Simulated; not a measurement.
# Atomic motion in the optical modes of KI

KI in the hexagonal space group P6₃/mmc; a = 5.975 Å and c = 6.950 Å. The arrows show how the atoms move in two of the vibrations at the zone centre; half a period later all arrows turn round. Modes computed with PBEsol by linear response (a plane-wave cutoff of 420 eV and 6 × 6 × 4 k-points), at the computed lattice constants.

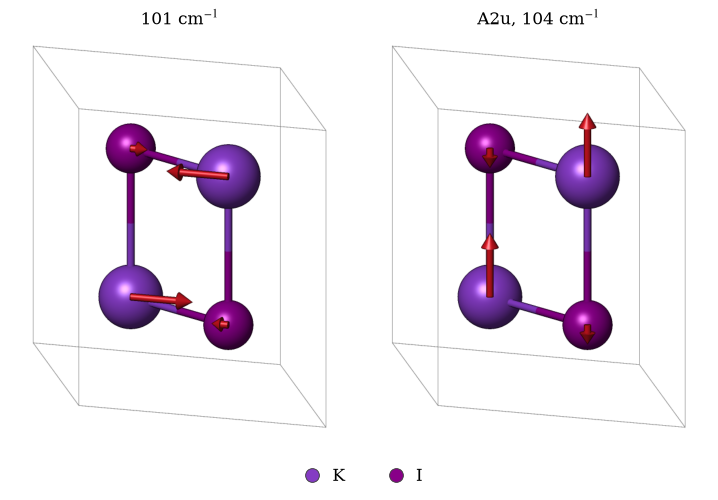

The mode at 101 cm⁻¹ is twofold, so the motion can also point elsewhere; in it K has 80 % of the kinetic energy. It is seen in Raman scattering. The A2u mode at 104 cm⁻¹: K has 76 % of the kinetic energy. For polar vibrations these are the transverse frequencies; the longitudinal partner, which the crystal's own electric field lifts, lies higher.

This is a hypothetical crystal: its structure was drawn up for calculations, not measured. Its layers are held together partly by dispersion forces, which PBEsol leaves out, so spacings and soft modes between them are uncertain.

Run time: 4.4 min on 4 threads of Intel Xeon Platinum 8259CL at 2.50GHz (Skylake/Cascade Lake), shared host (DFPT phonons and Raman tensors, PBEsol, KI, 4 atoms, k-mesh 6×6×4, cutoff 420 eV).
